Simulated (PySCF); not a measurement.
**Run report: SiH$_{3}$OF, geometry relaxation**

System: SiH$_{3}$OF, SMILES O[SiH2]F.
Method: PBE0/def2-TZVP, RKS, dispersion D4 (PySCF 2.14.0).

The atoms were displaced at random from an optimised geometry.

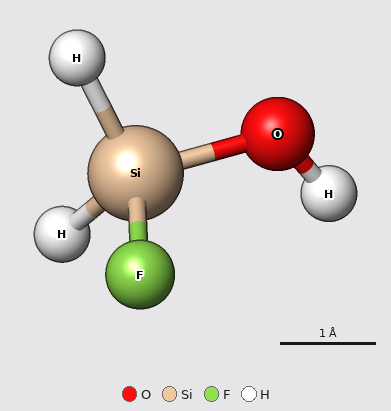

The structure as given in the input (ball-and-stick view, seen at an oblique angle). Bond lengths as drawn: F–Si 1.63 Å, H–O 0.96 Å, H–Si 1.41 to 1.47 Å and O–Si 1.60 Å.

The input (run.py)
```python
# O[SiH2]F
from pyscf import gto, dft
from pyscf.geomopt.geometric_solver import kernel as optimise

mol = gto.Mole()
mol.atom = 'mol.xyz'
mol.charge = 0
mol.max_memory = 1860
mol.verbose = 3
mol.basis = 'def2-tzvp'
mol.build()

calc0 = dft.RKS(mol, xc='pbe0')
calc0 = calc0.density_fit(auxbasis='def2-universal-jkfit')
calc0.grids.level = 4
calc0.max_cycle = 100
calc0.conv_tol = 1e-09
calc0.disp = 'd4'
converged, mol_eq = optimise(calc0, maxsteps=100)
print('converged:', converged)
print(mol_eq.tostring())

calc0.reset(mol_eq)
mol = mol_eq
calc0.kernel()
energy = calc0.e_tot
print('Final energy', energy)
```

File mol.xyz
```
6
FH3OSi
O     -0.848627    -0.217171    -0.917024
Si     0.348066     0.071934     0.098989
F      0.155855    -0.877527     1.404916
H     -1.714849     0.137002    -0.711095
H      1.557365    -0.419090    -0.575999
H      0.469996     1.369103     0.629304
```

Machine: 1 thread of Arm Neoverse V2, 24 GiB of memory available, shared host.

Command:
```bash
OMP_NUM_THREADS=1 python run.py
```

What the program printed
```
#|     Arguments passed to driver run_optimizer():      |#
customengine              <pyscf.geomopt.geometric_solver.PySCFEngine object>
maxiter                   100
----------------------------------------------------------
Custom engine selected.
Bonds will be generated from interatomic distances less than 1.20 times sum of covalent radii
18 internal coordinates being used (instead of 18 Cartesians)
Internal coordinate system (atoms numbered from 1):
Distance 1-2
Distance 1-4
Distance 2-3
Distance 2-5
Distance 2-6
Angle 2-1-4
Angle 1-2-3
Angle 1-2-5
Angle 1-2-6
Angle 3-2-5
Angle 3-2-6
Angle 5-2-6
Dihedral 4-1-2-3
Dihedral 4-1-2-5
Dihedral 4-1-2-6
Translation-X 1-6
Translation-Y 1-6
Translation-Z 1-6
Rotation-A 1-6
Rotation-B 1-6
Rotation-C 1-6
<class 'geometric.internal.Distance'> : 5
<class 'geometric.internal.Angle'> : 7
<class 'geometric.internal.Dihedral'> : 3
<class 'geometric.internal.TranslationX'> : 1
<class 'geometric.internal.TranslationY'> : 1
<class 'geometric.internal.TranslationZ'> : 1
<class 'geometric.internal.RotationA'> : 1
<class 'geometric.internal.RotationB'> : 1
<class 'geometric.internal.RotationC'> : 1
> ===== Optimization Info: ====
> Job type: Energy minimization
> Maximum number of optimization cycles: 100
> Initial / maximum trust radius (Angstrom): 0.100 / 0.300
> Convergence Criteria:
> Will converge when all 5 criteria are reached:
>  |Delta-E| < 1.00e-06
>  RMS-Grad  < 3.00e-04
>  Max-Grad  < 4.50e-04
>  RMS-Disp  < 1.20e-03
>  Max-Disp  < 1.80e-03
> === End Optimization Info ===

Geometry optimization cycle 1
Cartesian coordinates (Angstrom)
 Atom        New coordinates             dX        dY        dZ
   O  -0.848627  -0.217171  -0.917024    0.000000  0.000000  0.000000
  Si   0.348066   0.071934   0.098989    0.000000  0.000000  0.000000
   F   0.155855  -0.877527   1.404916    0.000000  0.000000  0.000000
   H  -1.714849   0.137002  -0.711095    0.000000  0.000000  0.000000
   H   1.557365  -0.419090  -0.575999    0.000000  0.000000  0.000000
   H   0.469996   1.369103   0.629304    0.000000  0.000000  0.000000

WARN: Mole.unit (angstrom) is changed to Bohr

converged SCF energy = -466.259513642961
--------------- DFRKS_Scanner gradients ---------------
         x                y                z
0 O     0.0194094653    -0.0048394010     0.0132660242
1 Si    -0.0179947574     0.0460715219    -0.0187696583
2 F    -0.0012873349    -0.0099454753     0.0094270740
3 H     0.0017015842     0.0012586030     0.0018857868
4 H    -0.0029634280    -0.0021767648     0.0019353262
5 H     0.0011901450    -0.0303675186    -0.0077804397
----------------------------------------------
cycle 1: E = -466.259513643  dE = -466.26  norm(grad) = 0.0676292
Step    0 : Gradient = 2.761e-02/5.290e-02 (rms/max) Energy = -466.2595136430
Hessian Eigenvalues: 2.30000e-02 5.00000e-02 5.00000e-02 ... 4.65023e-01 5.19544e-01 5.58580e-01

Geometry optimization cycle 2
Cartesian coordinates (Angstrom)
 Atom        New coordinates             dX        dY        dZ
   O  -0.865984  -0.203108  -0.920276   -0.017357  0.014063 -0.003252
  Si   0.365677   0.020035   0.110495    0.017611 -0.051899  0.011506
   F   0.163209  -0.891762   1.422605    0.007354 -0.014235  0.017689
   H  -1.731851   0.156128  -0.718755   -0.017002  0.019126 -0.007660
   H   1.590550  -0.425982  -0.583868    0.033185 -0.006892 -0.007869
   H   0.442670   1.408879   0.621170   -0.027326  0.039776 -0.008134
converged SCF energy = -466.263859734254
--------------- DFRKS_Scanner gradients ---------------
         x                y                z
0 O     0.0038820184    -0.0007797333     0.0037036738
1 Si    -0.0020590400     0.0049966438    -0.0113503221
2 F    -0.0018381718    -0.0041719434     0.0068899501
3 H    -0.0013361075     0.0005094118    -0.0001673747
4 H     0.0010971576    -0.0001218079    -0.0003620876
5 H     0.0002869258    -0.0004258687     0.0012725308
----------------------------------------------
cycle 2: E = -466.263859734  dE = -0.00434609  norm(grad) = 0.0161552
Step    1 : Displace = 3.771e-02/5.602e-02 (rms/max) Trust = 1.000e-01 (=) Grad = 6.595e-03/1.257e-02 (rms/max) E (change) = -466.2638597343 (-4.346e-03) Quality = 1.039
Hessian Eigenvalues: 2.29802e-02 4.99989e-02 5.00000e-02 ... 4.42060e-01 5.11413e-01 5.59383e-01

Geometry optimization cycle 3
Cartesian coordinates (Angstrom)
 Atom        New coordinates             dX        dY        dZ
   O  -0.865575  -0.199286  -0.922893    0.000409  0.003823 -0.002617
  Si   0.364391   0.014632   0.120290   -0.001286 -0.005403  0.009795
   F   0.172002  -0.896902   1.421101    0.008794 -0.005140 -0.001504
   H  -1.729534   0.160284  -0.720293    0.002317  0.004156 -0.001538
   H   1.584097  -0.427858  -0.578603   -0.006452 -0.001876  0.005265
   H   0.436527   1.412859   0.612779   -0.006143  0.003980 -0.008391
converged SCF energy = -466.26406245511
--------------- DFRKS_Scanner gradients ---------------
         x                y                z
0 O     0.0006712339     0.0001778589     0.0013530926
1 Si    -0.0003770594     0.0003177710    -0.0033348960
2 F    -0.0004243131    -0.0013170499     0.0019637814
3 H     0.0000455522    -0.0001255611    -0.0004107162
4 H    -0.0000879355     0.0002066859    -0.0000106700
5 H     0.0002083847     0.0007435879     0.0004226925
----------------------------------------------
cycle 3: E = -466.264062455  dE = -0.000202721  norm(grad) = 0.00452338
Step    2 : Displace = 8.889e-03/1.122e-02 (rms/max) Trust = 1.414e-01 (+) Grad = 1.847e-03/3.371e-03 (rms/max) E (change) = -466.2640624551 (-2.027e-04) Quality = 1.225
Hessian Eigenvalues: 2.28566e-02 4.99697e-02 5.00000e-02 ... 3.57233e-01 5.11374e-01 5.62796e-01

Geometry optimization cycle 4
Cartesian coordinates (Angstrom)
 Atom        New coordinates             dX        dY        dZ
   O  -0.865952  -0.198040  -0.924766   -0.000377  0.001246 -0.001872
  Si   0.363980   0.013570   0.122070   -0.000411 -0.001062  0.001780
   F   0.172747  -0.896135   1.419214    0.000744  0.000767 -0.001887
   H  -1.728735   0.162124  -0.717547    0.000799  0.001840  0.002746
   H   1.584702  -0.429739  -0.575446    0.000604 -0.001881  0.003157
   H   0.432108   1.411660   0.610283   -0.004419 -0.001200 -0.002495
converged SCF energy = -466.264081279392
--------------- DFRKS_Scanner gradients ---------------
         x                y                z
0 O    -0.0000235474     0.0002127239     0.0004791981
1 Si    -0.0000845084    -0.0004995466    -0.0001288101
2 F     0.0000475055     0.0001115105    -0.0001633343
3 H     0.0000472319    -0.0001000902    -0.0002659359
4 H     0.0000237680     0.0000624577     0.0000001250
5 H     0.0000251792     0.0002156744     0.0000624293
----------------------------------------------
cycle 4: E = -466.264081279  dE = -1.88243e-05  norm(grad) = 0.000853563
Step    3 : Displace = 3.256e-03/4.855e-03 (rms/max) Trust = 2.000e-01 (+) Grad = 3.485e-04/5.248e-04 (rms/max) E (change) = -466.2640812794 (-1.882e-05) Quality = 1.084
Hessian Eigenvalues: 2.24583e-02 4.96422e-02 5.00000e-02 ... 3.93260e-01 5.14797e-01 5.62555e-01

Geometry optimization cycle 5
Cartesian coordinates (Angstrom)
 Atom        New coordinates             dX        dY        dZ
   O  -0.865828  -0.198088  -0.925825    0.000124 -0.000048 -0.001060
  Si   0.363458   0.013794   0.122202   -0.000522  0.000224  0.000133
   F   0.171282  -0.895871   1.419212   -0.001465  0.000264 -0.000002
   H  -1.728054   0.162299  -0.716038    0.000681  0.000175  0.001510
   H   1.584398  -0.430295  -0.574502   -0.000303 -0.000556  0.000944
   H   0.430983   1.411398   0.609957   -0.001125 -0.000262 -0.000326
converged SCF energy = -466.264082828276
--------------- DFRKS_Scanner gradients ---------------
         x                y                z
0 O     0.0000105598     0.0000878930     0.0002539815
1 Si    -0.0000967311    -0.0001797989     0.0000900224
2 F     0.0000666010     0.0001006562    -0.0001948922
3 H     0.0000381349    -0.0000382837    -0.0001395673
4 H     0.0000084412     0.0000183817    -0.0000120831
5 H     0.0000088068     0.0000137525    -0.0000128760
----------------------------------------------
cycle 5: E = -466.264082828  dE = -1.54888e-06  norm(grad) = 0.000445049
Step    4 : Displace = 1.058e-03/2.019e-03 (rms/max) Trust = 2.828e-01 (+) Grad = 1.817e-04/2.690e-04 (rms/max) E (change) = -466.2640828283 (-1.549e-06) Quality = 1.389
Hessian Eigenvalues: 1.88497e-02 4.42493e-02 5.00000e-02 ... 3.85635e-01 4.96951e-01 5.58151e-01

Geometry optimization cycle 6
Cartesian coordinates (Angstrom)
 Atom        New coordinates             dX        dY        dZ
   O  -0.865952  -0.198047  -0.927155   -0.000124  0.000041 -0.001329
  Si   0.362665   0.013863   0.122207   -0.000793  0.000069  0.000005
   F   0.168417  -0.895361   1.419562   -0.002865  0.000510  0.000350
   H  -1.727652   0.162274  -0.714345    0.000403 -0.000025  0.001693
   H   1.584147  -0.431073  -0.573008   -0.000252 -0.000777  0.001495
   H   0.429662   1.411213   0.609896   -0.001321 -0.000185 -0.000061
converged SCF energy = -466.264083481527
--------------- DFRKS_Scanner gradients ---------------
         x                y                z
0 O     0.0000102453    -0.0000393321     0.0000186747
1 Si    -0.0000149633     0.0000774457     0.0000668479
2 F     0.0000360027     0.0000151153    -0.0000569013
3 H     0.0000118323     0.0000307515    -0.0000036744
4 H     0.0000039545    -0.0000011814    -0.0000143147
5 H    -0.0000113275    -0.0000802569    -0.0000240675
----------------------------------------------
cycle 6: E = -466.264083482  dE = -6.53251e-07  norm(grad) = 0.000161007
Step    5 : Displace = 1.285e-03/2.427e-03 (rms/max) Trust = 3.000e-01 (+) Grad = 6.573e-05/1.034e-04 (rms/max) E (change) = -466.2640834815 (-6.533e-07) Quality = 0.926
Hessian Eigenvalues: 1.46146e-02 4.02518e-02 5.00000e-02 ... 3.78794e-01 4.89585e-01 5.58977e-01

Geometry optimization cycle 7
Cartesian coordinates (Angstrom)
 Atom        New coordinates             dX        dY        dZ
   O  -0.866145  -0.197864  -0.927596   -0.000193  0.000183 -0.000441
  Si   0.362079   0.013824   0.122409   -0.000586 -0.000039  0.000202
   F   0.166656  -0.895130   1.419903   -0.001760  0.000230  0.000341
   H  -1.727911   0.162016  -0.714174   -0.000260 -0.000257  0.000171
   H   1.583808  -0.431538  -0.572070   -0.000339 -0.000466  0.000938
   H   0.429271   1.411307   0.610067   -0.000391  0.000093  0.000171
converged SCF energy = -466.264083549851
--------------- DFRKS_Scanner gradients ---------------
         x                y                z
0 O    -0.0000084821    -0.0000606041    -0.0000360630
1 Si     0.0000219650     0.0000765708     0.0000220687
2 F     0.0000214010    -0.0000168659    -0.0000012855
3 H     0.0000066816     0.0000399135     0.0000216382
4 H     0.0000030822     0.0000025087    -0.0000125292
5 H    -0.0000089835    -0.0000389506    -0.0000060643
----------------------------------------------
cycle 7: E = -466.26408355  dE = -6.83234e-08  norm(grad) = 0.00012859
```

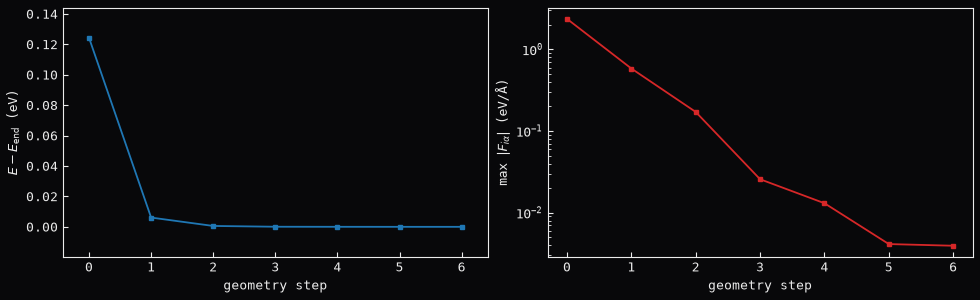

Progress of the relaxation, step by step (steps are counted from 0).

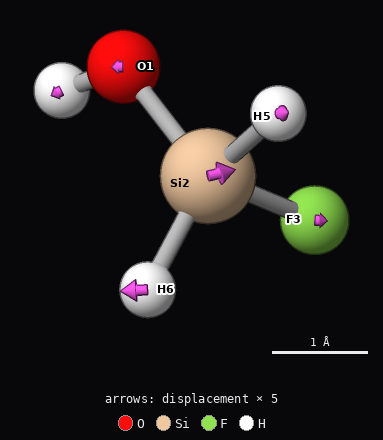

The starting structure with the displacements as pink arrows, magnified 5 times (ball-and-stick view, seen at a tilt). The two geometries are laid on each other by the best rigid fit. Over 6 geometry steps the energy falls by 0.124 eV. The largest force component goes from 2.4 to 0.0039 eV/Å. The atom that moves furthest after the best rigid fit is Si2 (0.064 Å). By element the largest moves are Si 0.064 Å, H 0.060 Å, F 0.028 Å, O 0.027 Å. Among the contacts that change: Si2–H6 1.407 → 1.482 Å, O1–Si2 1.596 → 1.630 Å, Si2–F3 1.626 → 1.596 Å, Si2–H5 1.469 → 1.474 Å. Among the angles that change: O1–Si2–H6 118.2° → 111.6°, O1–Si2–F3 108.5° → 110.9°, F3–Si2–H5 105.7° → 108.2°. (Atoms are counted from 1 in the order of the input.)

```
Step    6 : Displace = 4.240e-04/7.431e-04 (rms/max) Trust = 3.000e-01 (=) Grad = 5.250e-05/8.266e-05 (rms/max) E (change) = -466.2640835499 (-6.832e-08) Quality = 0.654
Hessian Eigenvalues: 1.46146e-02 4.02518e-02 5.00000e-02 ... 3.78794e-01 4.89585e-01 5.58977e-01
Converged! =D

converged: True
O          -0.86614515       -0.19786445       -0.92759595
Si          0.36207859        0.01382426        0.12240870
F           0.16665647       -0.89513016        1.41990345
H          -1.72791139        0.16201639       -0.71417371
H           1.58380776       -0.43153841       -0.57207017
H           0.42927073        1.41130672        0.61006721
converged SCF energy = -466.264083549886
Final energy -466.26408354988564
```

Trajectory as extended XYZ (Å, eV, eV/Å), 7 frames, from step=0 to step=6
```
6
Properties=species:S:1:pos:R:3:forces:R:3 step=0 energy=-12687.56772
O    -0.8486   -0.2172   -0.9170   -0.9981   0.2489  -0.6822
Si    0.3481    0.0719    0.0990    0.9253  -2.3691   0.9652
F     0.1559   -0.8775    1.4049    0.0662   0.5114  -0.4848
H    -1.7148    0.1370   -0.7111   -0.0875  -0.0647  -0.0970
H     1.5574   -0.4191   -0.5760    0.1524   0.1119  -0.0995
H     0.4700    1.3691    0.6293   -0.0612   1.5616   0.4001
6
Properties=species:S:1:pos:R:3:forces:R:3 step=1 energy=-12687.68598
O    -0.8660   -0.2031   -0.9203   -0.1996   0.0401  -0.1905
Si    0.3657    0.0200    0.1105    0.1059  -0.2569   0.5837
F     0.1632   -0.8918    1.4226    0.0945   0.2145  -0.3543
H    -1.7319    0.1561   -0.7188    0.0687  -0.0262   0.0086
H     1.5905   -0.4260   -0.5839   -0.0564   0.0063   0.0186
H     0.4427    1.4089    0.6212   -0.0148   0.0219  -0.0654
6
Properties=species:S:1:pos:R:3:forces:R:3 step=2 energy=-12687.69150
O    -0.8656   -0.1993   -0.9229   -0.0345  -0.0091  -0.0696
Si    0.3644    0.0146    0.1203    0.0194  -0.0163   0.1715
F     0.1720   -0.8969    1.4211    0.0218   0.0677  -0.1010
H    -1.7295    0.1603   -0.7203   -0.0023   0.0065   0.0211
H     1.5841   -0.4279   -0.5786    0.0045  -0.0106   0.0005
H     0.4365    1.4129    0.6128   -0.0107  -0.0382  -0.0217
6
Properties=species:S:1:pos:R:3:forces:R:3 step=3 energy=-12687.69201
O    -0.8660   -0.1980   -0.9248    0.0012  -0.0109  -0.0246
Si    0.3640    0.0136    0.1221    0.0043   0.0257   0.0066
F     0.1727   -0.8961    1.4192   -0.0024  -0.0057   0.0084
H    -1.7287    0.1621   -0.7175   -0.0024   0.0051   0.0137
H     1.5847   -0.4297   -0.5754   -0.0012  -0.0032   0.0000
H     0.4321    1.4117    0.6103   -0.0013  -0.0111  -0.0032
6
Properties=species:S:1:pos:R:3:forces:R:3 step=4 energy=-12687.69205
O    -0.8658   -0.1981   -0.9258   -0.0005  -0.0045  -0.0131
Si    0.3635    0.0138    0.1222    0.0050   0.0092  -0.0046
F     0.1713   -0.8959    1.4192   -0.0034  -0.0052   0.0100
H    -1.7281    0.1623   -0.7160   -0.0020   0.0020   0.0072
H     1.5844   -0.4303   -0.5745   -0.0004  -0.0009   0.0006
H     0.4310    1.4114    0.6100   -0.0005  -0.0007   0.0007
6
Properties=species:S:1:pos:R:3:forces:R:3 step=5 energy=-12687.69207
O    -0.8660   -0.1980   -0.9272   -0.0005   0.0020  -0.0010
Si    0.3627    0.0139    0.1222    0.0008  -0.0040  -0.0034
F     0.1684   -0.8954    1.4196   -0.0019  -0.0008   0.0029
H    -1.7277    0.1623   -0.7143   -0.0006  -0.0016   0.0002
H     1.5841   -0.4311   -0.5730   -0.0002   0.0001   0.0007
H     0.4297    1.4112    0.6099    0.0006   0.0041   0.0012
6
Properties=species:S:1:pos:R:3:forces:R:3 step=6 energy=-12687.69207
O    -0.8661   -0.1979   -0.9276    0.0004   0.0031   0.0019
Si    0.3621    0.0138    0.1224   -0.0011  -0.0039  -0.0011
F     0.1667   -0.8951    1.4199   -0.0011   0.0009   0.0001
H    -1.7279    0.1620   -0.7142   -0.0003  -0.0021  -0.0011
H     1.5838   -0.4315   -0.5721   -0.0002  -0.0001   0.0006
H     0.4293    1.4113    0.6101    0.0005   0.0020   0.0003
```

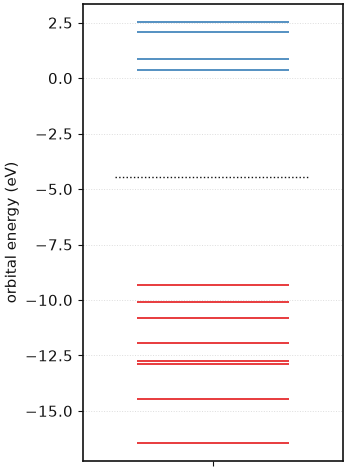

Orbital energies near the frontier; the dotted line parts filled from empty levels, and levels within 0.02 eV of each other stand side by side. Highest filled −9.33 eV, lowest empty 0.38 eV, 9.71 eV apart.

Summary

```csv
quantity,value
outcome,converged
total energy,−466.264084 hartree
dispersion energy,−0.002260 hartree
basis functions,117
HOMO,−9.33 eV
LUMO,0.38 eV
dipole moment,1.63 D
wall time,88 s
peak memory,1.1 GiB
```
